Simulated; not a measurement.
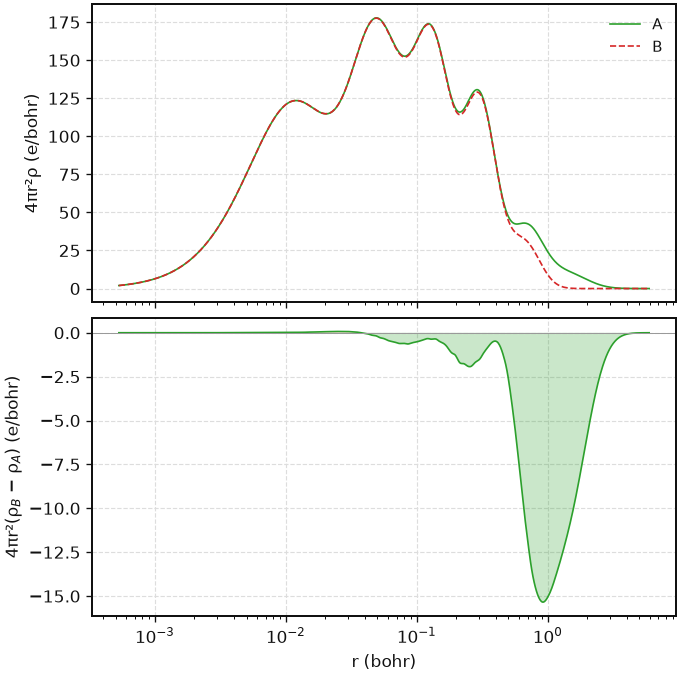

Two charge states of americium were computed: Am²²⁺ in [Xe] 4f14 5d5 (high spin); Am²⁺ in [Rn] 5f7 (high spin). Level of theory: non-relativistic Kohn-Sham, LDA (Slater exchange, Perdew-Wang correlation), spin-polarised, spherical densities, point nucleus. Computed with the in-house radial solver.

The plot shows both radial densities and the radial density of run B less that of run A; on the logarithmic r axis, areas aren't charges.

Assign A and B and describe the change of the density.

A is Am²⁺ in [Rn] 5f7 (high spin); B is Am²²⁺ in [Xe] 4f14 5d5 (high spin). B holds hardly more charge than A anywhere and 20 electrons fewer where it is negative (most at r = 0.92 bohr), a net change of −20. The energy of B less that of A is 4661 eV.

Of two timed runs behind this, the shorter took 0.28 s of wall time and the longer 0.34 s, on one thread (processor not recorded).
